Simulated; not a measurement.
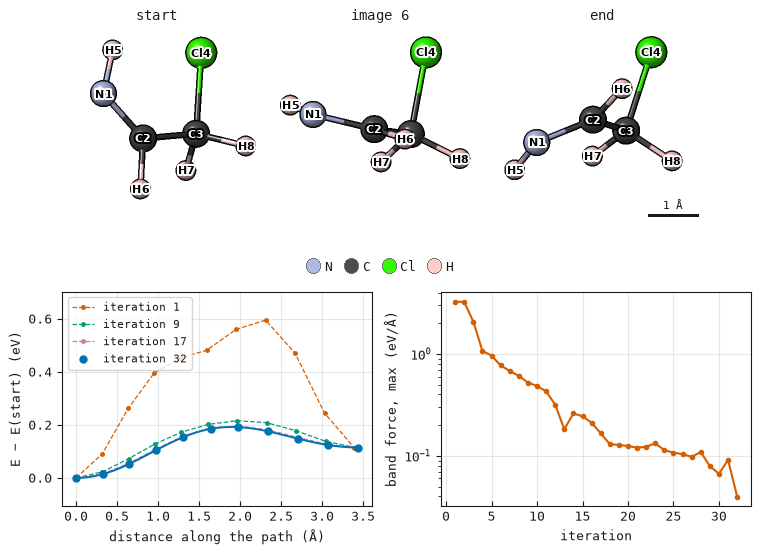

A search for the minimum-energy path of C2H4ClN by the nudged elastic band. Images are numbered from 0 (start) to 10 (end). The plot follows the band through its iterations. The picture is a ball-and-stick view, seen from a free direction.

Method: RKS PBE-D4/def2-SVP. Run with 9 movable images; climbing image from the first iteration; force threshold 0.05 eV/Å; iteration limit 60; optimiser FIRE; starting path through a guess of the saddle point.

### Did the band converge, and can the barrier be trusted?

The run is converged, with reservations. The band converged in 32 iterations. The largest component of the band force went from 3.3 to 0.04 eV/Å. The climbing image converged on the top of the path. Its curvatures weren't checked. The first iteration put the highest image at 0.595 eV. The highest point, image 6, lies 0.192 eV above the start and 0.077 eV above the end; the end is at +0.115 eV relative to the start.

The PBE-D4/def2-SVP path search behind this (8 atoms in its input) took 9.7 min (wall time) on one thread of Intel Xeon at 2.7 GHz, with a peak memory of 0.12 GiB. The host was shared with other jobs. The program was a development build.
